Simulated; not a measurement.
# 1T-MgCl₂ 5 layers: electron bands

1T-MgCl₂ 5 layers, with a = 3.623 Å in the plane. These bands were calculated with the PBE functional (a plane-wave cutoff of 420 eV and 18 × 18 × 1 k-points). Zero is the top of the valence band.

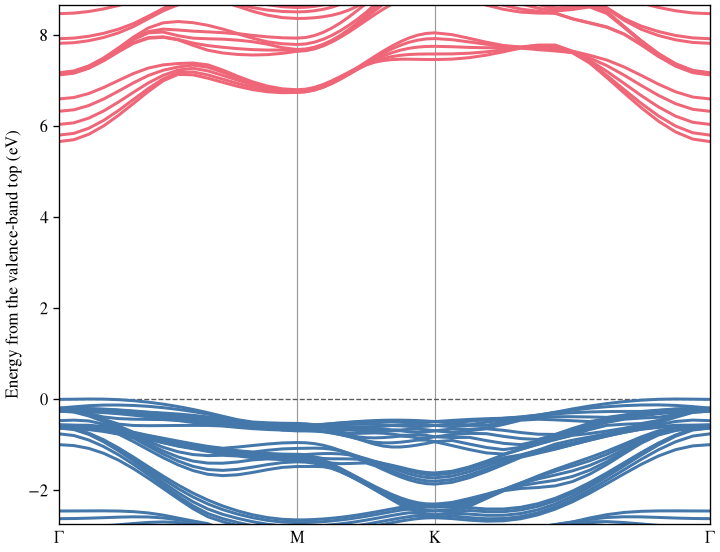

## Read from the plot

1. Where on the path does the valence band peak?
2. Where is the bottom of the conduction band?
3. Is the gap on this path direct, and how large is it?

## Answers

1. Between Γ and K (about 13 % of the way from Γ).
2. At Γ.
3. It is indirect, but only by 8 meV: 5.65 eV.

PBE as a rule gives too small a gap, so the measured one is probably larger.

Cost of the run (SCF, bands and DOS, PBE-D3(BJ), MgCl2, 15 atoms, k-mesh 18×18×1, cutoff 420 eV): 68 s of wall time on 4 threads of Arm Neoverse V2, shared host.
